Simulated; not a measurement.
**How the smearing shapes the phonons of Os-W-Os stack of (111) layers**

Aim: see how the phonons of Os-W-Os stack of (111) layers along the first symmetry line respond to the electronic smearing. The first relaxation steps of the session are not shown, so no cell shown is the starting entry, unless a step says so.

Method: DFT PBE, scalar-relativistic, plane waves, PAW; PAW set soft_1.

**1. The cell after earlier relaxation steps**

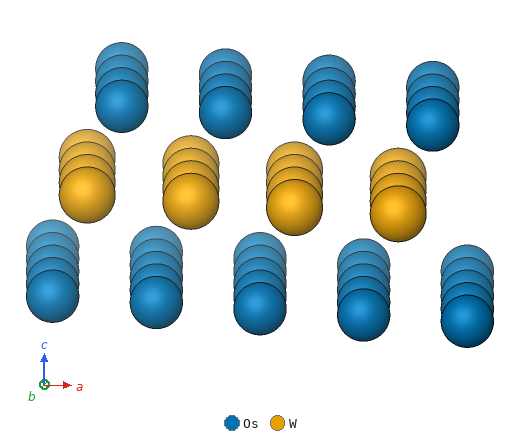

The starting structure, seen nearly edge on (osmium blue, tungsten orange). 4×4×1 cells are drawn. Some periodic images of atoms are drawn too.

The cell holds 3 atoms: 2 Os and 1 W. Its edges and angles: a = 2.738 Å, b = 2.738 Å, c = 32.995 Å, α = 90.0°, β = 90.0°, γ = 120.0°. Vacuum lies along c.

**2. Relaxing tightly for phonons**

Residual forces and stress shift phonon frequencies, so the cell is relaxed again, with tight thresholds and the mesh and smearing of this input. Earlier relaxation steps are not shown.

Input file input.yaml:

```yaml
crystal:
  lattice:
    - [2.7379453787, 0.0, 0.0]
    - [-1.3689726893, 2.3711302521, 0.0]
    - [0.0, 0.0, 32.9945363865]
  atoms:
    - { symbol: Os, position: [0.0, 0.0, 0.1701774235] }
    - { symbol: W, position: [0.3333333333, 0.6666666667, 0.2363614057] }
    - { symbol: Os, position: [0.6666666667, 0.3333333333, 0.3025453878] }
  periodic: [true, true, false]
kpoints:
  mp_grid: { grid: [12, 12, 1] }
hamiltonian:
  xc: pbe
  pseudopotentials: { kind: paw, paw: { folder: soft_1 } }
scf:
  occupations: { method: methfessel_paxton, width: 0.2 }
output:
  forces: true
  stress: true
  eigenvalues: true
relax:
  adjacent_minimum: "off"
  f_tol: 0.001
  max_steps: 60
  cell: { stress_2d_tol: 0.002 }
```

Command:

```bash
dft run input.yaml --threads 4 --pin off --max-ram 12288MiB --backend cpu --events-out ev --progress --plain --runs-dir out
```

Numbers of over 12 decimals in the logs are rounded to 6 here.

Log:

```text
[the first part of the log is left out]
  E_vxc        = -720.134571  (∫ρ·V_xc dr)
  E_paw        = -26672.865155  (= ΣΔE_a)
  E_vpaw       = -662.884275  (= ΣTr[D̂ρ^β])
  E_aug_tail   = 0.001038  (compensation charges beyond the density's cutoff)
  E_ewald      = 84603.400492
  E_smearing   = -0.005170  (= −TS)
  E_closure    = 0.000000  (closes the sum)
  Σ components = -33155.359067   (vs F -33155.359067, Δ=0.00e0)
--- Forces (eV/Å), atoms counted from 1 ---
  atom   1  Os     0.00000000     0.00000000     0.00001850
  atom   2  W      0.00000000    -0.00000000     0.00000000
  atom   3  Os    -0.00000000    -0.00000000    -0.00001850
  max |Σ_I F_I| component: 8.41e-30 eV/Å
--- 2D stress c σ (N/m, compression-positive) ---
       -0.000021      -0.000000       0.000000
       -0.000000      -0.000021      -0.000000
        0.000000      -0.000000      -0.000000
  P = ½ c Tr σ = -0.0000 N/m
--- Band table (eV; the first three rows and the last of 19) ---
  k-point 0: bands = ["-90.8862", "-90.8861", "-78.7845", "-50.2995", "-50.2726", "-49.9025", "-49.9025", "-49.9023", "-49.9023", "-43.1245", "-42.3871", "-42.3871", "-14.2225", "-12.5105", "-11.7576", "-7.6256", "-7.1238", "-7.1238", "-6.8977", "-6.8592", "-6.8592", "-6.2340", "-6.2340", "-5.6329", "-4.3457", "-4.1280", "-4.1280", "-3.6594"]
  k-point 1: bands = ["-90.8824", "-90.8823", "-78.7763", "-50.2913", "-50.2663", "-49.9538", "-49.9534", "-49.9146", "-49.9143", "-43.1124", "-42.4808", "-42.4083", "-13.9314", "-12.2276", "-11.4595", "-7.8150", "-7.3218", "-7.2108", "-6.9023", "-6.6552", "-6.6223", "-6.4240", "-6.1274", "-6.0602", "-4.7962", "-4.3289", "-3.9058", "-3.5520"]
  k-point 2: bands = ["-90.8720", "-90.8719", "-78.7540", "-50.2689", "-50.2490", "-50.0927", "-50.0910", "-49.9475", "-49.9470", "-43.0794", "-42.7312", "-42.4658", "-13.1410", "-11.4924", "-10.6923", "-8.3378", "-7.8642", "-7.6398", "-6.9377", "-6.8820", "-6.3165", "-6.2601", "-5.9368", "-5.6656", "-5.3050", "-4.6452", "-3.9404", "-3.2642"]
  k-point 18: bands = ["-90.8218", "-90.8218", "-78.6461", "-50.4273", "-50.4189", "-50.4172", "-50.4172", "-50.1620", "-50.1620", "-43.3059", "-43.3059", "-42.9213", "-9.5770", "-9.5770", "-9.5474", "-8.3654", "-8.3654", "-7.6316", "-7.2304", "-7.2011", "-7.2011", "-7.1873", "-4.2047", "-4.2047", "-2.9474", "-2.9474", "-1.0144", "1.9265"]
--- Relaxed structure (5 steps of the walk, 5 accepted, 1 SCFs on fresh bases) ---
  F+E_penalty+E_count = -33155.35906672 eV   max|allowed force component| = 1.850e-5 eV/Å   (the final SCF, on the basis selected at the relaxed cell)
  cell:  # Å, volume = 213.9581 Å³
    - [2.736390, -2.8851092336256767e-11, 0]
    - [-1.368195, 2.369783, 0]
    - [0, 0, 32.9945363865]
  atoms:
    - { symbol: Os, position: [0, 0, 0.170088] }
    - { symbol: W, position: [0.333333, 0.666667, 0.236361] }
    - { symbol: Os, position: [0.666667, 0.333333, 0.302635] }
```

Wall time 11 s (4 threads of Arm Neoverse V2, shared host); peak memory 0.58 GiB; 40 s of CPU time.

Little changed from the start: no atom moved by 0.005 Å and no cell edge by 0.1 %.

Numbers from this step:

- metallic on mesh: yes
- gap on the k-mesh: 0 eV

**3. Wavevectors along a line: Fermi–Dirac smearing of 0.1 eV**

The smearing blurs the Fermi surface that screens the phonons; a Fermi–Dirac width is an electronic temperature.

Input file input.yaml:

```yaml
crystal:
  lattice:
    - [2.7363900865, 0.0, 0.0]
    - [-1.3681950432, 2.3697833296, 0.0]
    - [0.0, 0.0, 32.9945363865]
  atoms:
    - { symbol: Os, position: [0.0, 0.0, 0.1700875458] }
    - { symbol: W, position: [0.3333333333, 0.6666666667, 0.2363614057] }
    - { symbol: Os, position: [0.6666666667, 0.3333333333, 0.3026352655] }
  periodic: [true, true, false]
kpoints:
  mp_grid: { grid: [18, 18, 1] }
hamiltonian:
  xc: pbe
  pseudopotentials: { kind: paw, paw: { folder: soft_1 } }
scf:
  occupations: { method: fermi_dirac, width: 0.1 }
output:
  eigenvalues: true
phonons:
  method: dfpt
  qpoints:
    - [0, 0, 0]
    - [0.166666667, 0.0, 0.0]
    - [0.333333333, 0.0, 0.0]
    - [0.5, 0.0, 0.0]
```

Log:

```text
Warning: crystal.symmetry: narrowed to the stabiliser of the run's FFT grids — unitary ops 12 → 6. A phonons.method: dfpt run fills in the rows of the dynamical matrix that it does not solve by its symmetry operations, which is exact only for operations that map its FFT grids onto themselves: filled in by any other, the frequencies could depend on the order in which like atoms are typed, or, by more than the grids' own error, on where the crystal sits among the grids' points. Excluded: 6 operations. The run can therefore solve more perturbations, solve them on more k-points, or both, and cost more. [rest of the remark cut]
The run solves and reports these wavevectors of phonons.qpoints, in the list's order, at another value: [0.166666667, 0.0, 0.0] as [0.166667, 0.0, 0.0], [0.333333333, 0.0, 0.0] as [0.333333, 0.0, 0.0].
[...]
Crystal: 3 atoms, lattice volume = 213.958 Å³
Basis set: ecut = 420 eV, 4197 PW (Γ), exchange–correlation on 40×40×450 points (8 copies of the dense FFT grid, shifted against one another)
Bands: 28, of which v1, the nominal top of the filled ones, is band 23 counted from 1 (22 counted from 0)
Symmetry: 12 space group operations
k-points: 37 of 324 (irreducible under 6 space group operations, time reversal used)
[...]
SCF iter   1: F=—  HF=-33156.698174 eV  |F-HF|=—  |Δ(HF+E_count)|=         —  Δρ=3.04e-2  dr2=1.00e1  ethr=3.10e-3  ⟨swp⟩=14.2  Hψ=8443  notcnv=0
[...]
SCF iter  12: F=-33155.415799 eV  HF=-33155.415799 eV  |F-HF|=2.91e-11  |Δ(HF+E_count)|=  3.06e-10  Δρ=3.97e-8  dr2=3.48e-12  ethr=1.00e-12  ⟨swp⟩=16.0  Hψ=8826  notcnv=0
SCF 1 converged in 12 iterations: F = -33155.415799 eV  dr2 = 3.48e-12
[...]
NSCF: frozen V_eff on 37 k-points
WARN: eigensolver did not converge (k=6): 1 band(s) unlocked after 2 eigensolves, warm-restarted (20 sweeps on the last) at ethr=1.67e-12 eV (storage-precision floor; scheduled 1.00e-12 eV) (lowest unlocked band 27, counted from 0; max residual 6.64e-5 eV among the unlocked bands, 6.64e-5 eV over every band; other slots of this pass that fall short are told together in one closing line; warning suppressed until the next SCF loop or pass starts)
WARN: eigensolver did not converge in 10 slots of this pass, the one above among them; of largest residual over every band (k=34): 1 band(s) unlocked (lowest unlocked band 27, counted from 0; max residual 1.15e-1 eV among the unlocked bands, 1.15e-1 eV over every band); of lowest unlocked band (k=6): band 27
[...]
DFPT response loops at q = (0, 0, 0) (fractional): preconditioner auto → none (partly filled bands, converged f_vac=0.738); β = 0.50; Broyden in place of MSR1
[...]
SCF converged after 12 iterations
Free energy (F): -33155.415799 eV
[...]
Internal energy: -33155.280013 eV  (E = F + TS)
E sigma→0 (E₀):  -33155.347906 eV
Entropy (-TS):   -0.135786 eV (-45.262 meV/atom)
Fermi energy:    -5.047175 eV
[...]
--- Band table (eV; the first three rows and the last of 37) ---
  k-point 0: bands = [... 19 lower, -6.9068, -6.9068, -6.2409, -6.2409, -5.6509, -4.3627, -4.1599, -4.1599, ... 1 higher]
  k-point 1: bands = [... 19 lower, -6.8011, -6.7624, -6.3349, -6.1617, -5.9096, -4.6002, -4.2592, -3.9902, ... 1 higher]
  k-point 2: bands = [... 19 lower, -6.6447, -6.5144, -6.4884, -6.3983, -5.9506, -5.0206, -4.4700, -3.9257, ... 1 higher]
  k-point 36: bands = [... 19 lower, -7.2416, -7.2416, -7.2241, -4.2183, -4.2183, -2.9691, -2.9691, -1.0315, ... 1 higher]
--- Phonons (Γ-DFPT): 6 representative perturbations + reference (Σ response iterations 31) ---
  ASR residual: 4.971e-4 → 0.000e0 eV/Å²; symmetrization residual: 6.249e-5 eV/Å²
  The last average, over the group as it would stand without the narrowing to the FFT grids, took up to 1.504e-6 eV/Å² of the zone centre's force constants
  ASR residual per site (eV/Å²): 4.96e-4 3.09e-4 4.97e-4
  Γ frequencies (cm⁻¹): 0.00 0.00 0.00 66.40 66.40 96.49 96.49 130.30 179.91
  non-analytic LO–TO correction: not included (Born effective charges unavailable; polar crystals: no LO–TO splitting at Γ)
--- Phonons (arbitrary-q DFPT): 4 explicit q-points ---
  q = [0, 0, 0] (of the zone-centre solve; hermiticity 8.47e-6, symmetrization 2.43e-11, taken by the last average 1.02e-7): -0.00 -0.00 0.00 66.40 66.40 96.49 96.49 130.30 179.91
  q = [0.166667, 0, 0] (6 solved perturbations in 1485 linear systems a pass and spin channel, the states on 324 of 324 k-point pairs; hermiticity 6.20e-6, symmetrization 2.78e-10, taken by the last average 1.26e-6): 41.49 55.21 85.53 89.47 92.43 105.72 113.12 143.67 188.15
[...]
sum rule: each row above includes the acoustic sum rule's correction from the zone centre's row sums; it moved no ω² by more than (0.84 cm⁻¹)²
```

It took 11 min on 4 threads; peak memory 3.5 GiB; 42 min of CPU time.

Each wavevector solved by linear response. Frequency against |q| along the line; 7 of 9 lines:

```tsv
|q| along the line (Å⁻¹)	mode 1 (cm⁻¹)	mode 2 (cm⁻¹)	mode 3 (cm⁻¹)	mode 4 (cm⁻¹)	mode 5 (cm⁻¹)	mode 6 (cm⁻¹)	mode 7 (cm⁻¹)
0.000	0	0	0	66.4	66.4	96.5	96.5
0.442	41.5	55.2	85.5	89.5	92.4	106	113
0.884	74.6	88.6	97.5	106	116	139	152
1.326	82.0	97.0	103	115	121	124	143
```

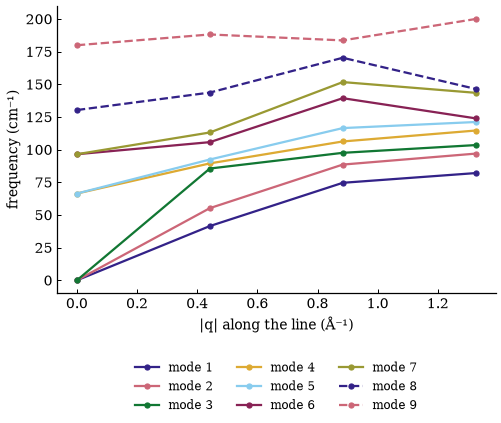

Frequency against |q| along the line.

**4. Wavevectors along a line: Fermi–Dirac smearing of 0.25 eV**

The smearing blurs the Fermi surface that screens the phonons; a Fermi–Dirac width is an electronic temperature.

Changes to input.yaml since step 3:

```diff
@@ -16,3 +16,3 @@
 scf:
-  occupations: { method: fermi_dirac, width: 0.1 }
+  occupations: { method: fermi_dirac, width: 0.25 }
 output:
```

Wider smearing eases the sum over k-points of a metal but moves the result away from its zero-temperature value.

Log:

```text
[...]
band count auto-derived: 31 (N_el = 46.0; filled up to band 23; 28 by the electrons, moments and atoms)
[...]
Crystal: 3 atoms, lattice volume = 213.958 Å³
Basis set: ecut = 420 eV, 4197 PW (Γ), exchange–correlation on 40×40×450 points (8 copies of the dense FFT grid, shifted against one another)
Bands: 31, of which v1, the nominal top of the filled ones, is band 23 counted from 1 (22 counted from 0)
Symmetry: 12 space group operations
k-points: 37 of 324 (irreducible under 6 space group operations, time reversal used)
[...]
SCF iter   1: F=—  HF=-33156.986401 eV  |F-HF|=—  |Δ(HF+E_count)|=         —  Δρ=3.02e-2  dr2=9.89e0  ethr=3.10e-3  ⟨swp⟩=13.6  Hψ=9358  notcnv=0
[...]
SCF iter  11: F=-33155.715328 eV  HF=-33155.715328 eV  |F-HF|=2.18e-11  |Δ(HF+E_count)|=   1.83e-9  Δρ=6.10e-8  dr2=7.26e-12  ethr=1.00e-12  ⟨swp⟩=21.0  Hψ=10693  notcnv=0
SCF 1 converged in 11 iterations: F = -33155.715328 eV  dr2 = 7.26e-12
[...]
SCF converged after 11 iterations
Free energy (F): -33155.715328 eV
[...]
Internal energy: -33155.066112 eV  (E = F + TS)
E sigma→0 (E₀):  -33155.390720 eV
Entropy (-TS):   -0.649216 eV (-216.405 meV/atom)
Fermi energy:    -5.028706 eV
[...]
--- Band table (eV; the first three rows and the last of 37) ---
  k-point 0: bands = [... 19 lower, -6.9143, -6.9143, -6.2693, -6.2693, -5.6676, -4.3818, -4.1845, -4.1845, ... 4 higher]
  k-point 1: bands = [... 19 lower, -6.8085, -6.7818, -6.3625, -6.1900, -5.9274, -4.6207, -4.2836, -4.0132, ... 4 higher]
  k-point 2: bands = [... 19 lower, -6.6687, -6.5358, -6.4960, -6.4183, -5.9786, -5.0427, -4.4939, -3.9471, ... 4 higher]
  k-point 36: bands = [... 19 lower, -7.2529, -7.2529, -7.2395, -4.2425, -4.2425, -2.9930, -2.9930, -1.0493, ... 4 higher]
[...]
ASR residual: 1.156e-3 → 0.000e0 eV/Å²; symmetrization residual: 3.073e-5 eV/Å²
[...]
ASR residual per site (eV/Å²): 8.66e-4 1.16e-3 8.73e-4
  Γ frequencies (cm⁻¹): 0.00 0.00 0.00 67.04 67.04 89.63 89.63 132.61 187.18
[...]
--- Phonons (arbitrary-q DFPT): 4 explicit q-points ---
[...]
```

Wall time 12 min (4 threads); peak memory 3.8 GiB; 46 min of CPU time.

Each wavevector solved by linear response. The frequency by |q| along the line; 7 of 9 lines:

```tsv
|q| along the line (Å⁻¹)	mode 1 (cm⁻¹)	mode 2 (cm⁻¹)	mode 3 (cm⁻¹)	mode 4 (cm⁻¹)	mode 5 (cm⁻¹)	mode 6 (cm⁻¹)	mode 7 (cm⁻¹)
0.000	0	0	0	67.0	67.0	89.6	89.6
0.442	40.3	59.0	87.2	90.9	97.0	112	115
0.884	76.1	92.4	102	107	123	144	153
1.326	87.6	100.0	105	124	128	129	147
```

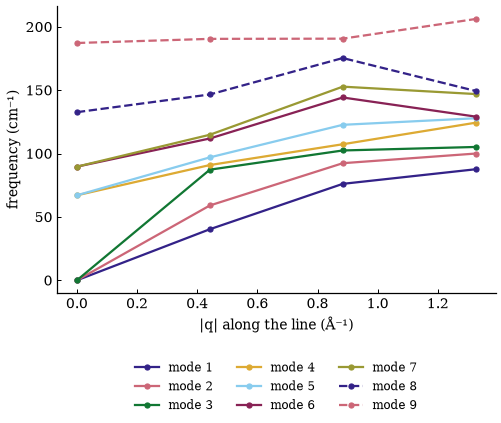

Frequency against |q| along the line.

Against step 3 (now smearing width 0.25 eV), the free energy moves by -99.8 meV an atom.

**5. Phonons along a line: Fermi–Dirac smearing of 0.04 eV**

Each wavevector is solved by itself, so no interpolation smooths a dip of the branch.

Changes to input.yaml since step 4:

```diff
@@ -16,3 +16,3 @@
 scf:
-  occupations: { method: fermi_dirac, width: 0.25 }
+  occupations: { method: fermi_dirac, width: 0.04 }
 output:
```

Narrower smearing comes nearer the zero-temperature value but asks more of the mesh.

Log:

```text
[...]
Crystal: 3 atoms, lattice volume = 213.958 Å³
Basis set: ecut = 420 eV, 4197 PW (Γ), exchange–correlation on 40×40×450 points (8 copies of the dense FFT grid, shifted against one another)
Bands: 28, of which v1, the nominal top of the filled ones, is band 23 counted from 1 (22 counted from 0)
Symmetry: 12 space group operations
k-points: 37 of 324 (irreducible under 6 space group operations, time reversal used)
[...]
SCF iter   1: F=—  HF=-33156.643396 eV  |F-HF|=—  |Δ(HF+E_count)|=         —  Δρ=3.04e-2  dr2=1.00e1  ethr=3.10e-3  ⟨swp⟩=15.7  Hψ=8780  notcnv=0
[...]
SCF iter  12: F=-33155.354223 eV  HF=-33155.354223 eV  |F-HF|=1.46e-11  |Δ(HF+E_count)|=  4.58e-10  Δρ=3.90e-8  dr2=2.87e-12  ethr=1.00e-12  ⟨swp⟩=19.4  Hψ=8855  notcnv=0
SCF 1 converged in 12 iterations: F = -33155.354223 eV  dr2 = 2.87e-12
[...]
SCF converged after 12 iterations
Free energy (F): -33155.354223 eV
[...]
Internal energy: -33155.327505 eV  (E = F + TS)
E sigma→0 (E₀):  -33155.340864 eV
Entropy (-TS):   -0.026718 eV (-8.906 meV/atom)
Fermi energy:    -5.041682 eV
[...]
--- Band table (eV; the first three rows and the last of 37) ---
  k-point 0: bands = [... 19 lower, -6.8871, -6.8871, -6.2104, -6.2104, -5.6329, -4.3426, -4.1290, -4.1290, ... 1 higher]
  k-point 1: bands = [... 19 lower, -6.7813, -6.7369, -6.3047, -6.1312, -5.8894, -4.5784, -4.2287, -3.9622, ... 1 higher]
  k-point 2: bands = [... 19 lower, -6.6164, -6.4876, -6.4686, -6.3755, -5.9201, -4.9968, -4.4401, -3.9006, ... 1 higher]
  k-point 36: bands = [... 19 lower, -7.2213, -7.2213, -7.2011, -4.1897, -4.1897, -2.9406, -2.9406, -1.0083, ... 1 higher]
[...]
ASR residual: 1.279e-4 → 0.000e0 eV/Å²; symmetrization residual: 7.004e-5 eV/Å²
[...]
ASR residual per site (eV/Å²): 1.01e-4 1.28e-4 1.02e-4
  Γ frequencies (cm⁻¹): 0.00 0.00 0.00 64.13 64.13 97.48 97.48 122.14 176.62
[...]
--- Phonons (arbitrary-q DFPT): 4 explicit q-points ---
[...]
```

It took 11 min on 4 threads; peak memory 3.5 GiB.

(Part 1 of 2 ends here.)

[Logs are printed without paths, hosts, clocks, repeated set-up lines and the standing remarks that a program may print on its own settings, such as how far it seeks lower states.]

[Hosts, paths, dates, database ids (printed as entryN), source tags and the programs' standing remarks are cut or masked in the printed files.]
